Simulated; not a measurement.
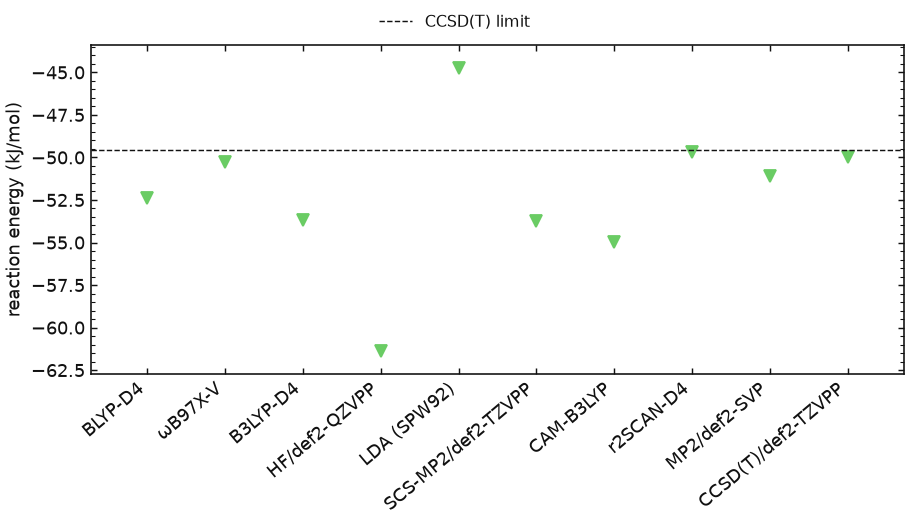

Electronic reaction energy of CH₆SSi ([SiH3]CS) + CH₇GeN (N[CH2][GeH3]) → CH₉GeNSi ([SiH3]N[CH2][GeH3]) + CH₄S (CS) (SMILES in brackets) at several levels (functionals in def2-TZVPP unless a basis is named), isolated molecules at PBE0-D4 triple-zeta geometries, minima by their frequencies, no zero-point or thermal terms. The line is frozen-core CCSD(T) at the basis limit (MP2 extrapolated from triple and quadruple zeta, plus CCSD(T) less MP2 in a smaller set). No dispersion term is added to CAM-B3LYP. The distance of SCS-MP2/def2-TZVPP, MP2/def2-SVP and CCSD(T)/def2-TZVPP to the limit includes basis error.

Q: What range do the values span, the line included?

A: From −61.4 kJ/mol (HF/def2-QZVPP) to −44.7 kJ/mol (LDA (SPW92)).

Q: Give the values.

A:
```tsv
level	kJ/mol	less CCSD(T) limit
BLYP-D4	−52.4	−2.8
ωB97X-V	−50.2	−0.7
B3LYP-D4	−53.7	−4.1
HF/def2-QZVPP	−61.4	−11.8
LDA (SPW92)	−44.7	4.8
SCS-MP2/def2-TZVPP	−53.7	−4.2
CAM-B3LYP	−55.0	−5.4
r2SCAN-D4	−49.7	−0.1
MP2/def2-SVP	−51.1	−1.6
CCSD(T)/def2-TZVPP	−50.0	−0.4
CCSD(T) limit	−49.5	0.0
```

Caveats: no scalar relativity up to krypton; outer-core shells are correlated without core-valence functions, which makes the correlated values less sure; one conformer of each flexible molecule.
